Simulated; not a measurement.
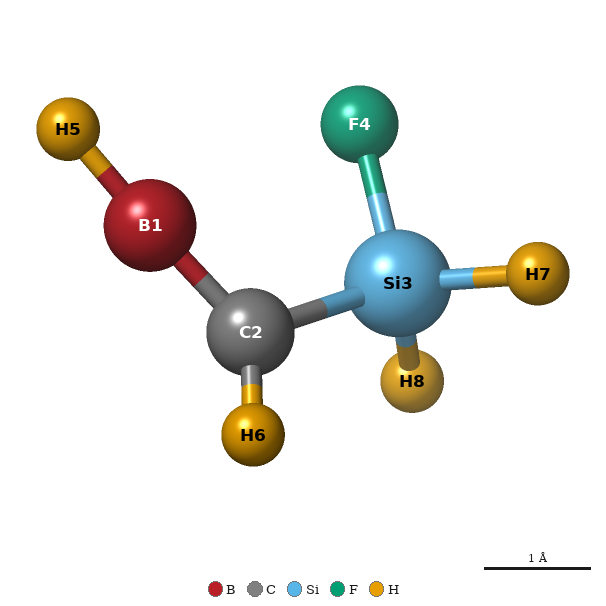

The view is orthographic, and the bar gives the scale. The computed structure is the end point of a PBE-D4/def2-SVP optimisation. No frequency run is at hand to confirm it as a minimum.

Reconstruct the coordinates (Å) as seen: x to the right, y up, z towards the viewer, origin at the mean of the atomic positions.

```xyz
8
CH4BFSi
B   -1.45   0.45   0.66
C   -0.50  -0.56   0.62
Si   0.89  -0.10  -0.50
F    0.53   1.41  -1.09
H   -2.23   1.36   0.63
H   -0.48  -1.53   1.15
H    2.21  -0.01   0.21
H    1.03  -1.02  -1.68
```

Cost: the calculation behind this (8 atoms in its input) took 17 s of wall time on 2 threads of Arm Neoverse V1. The host was shared, and the program was a development build.
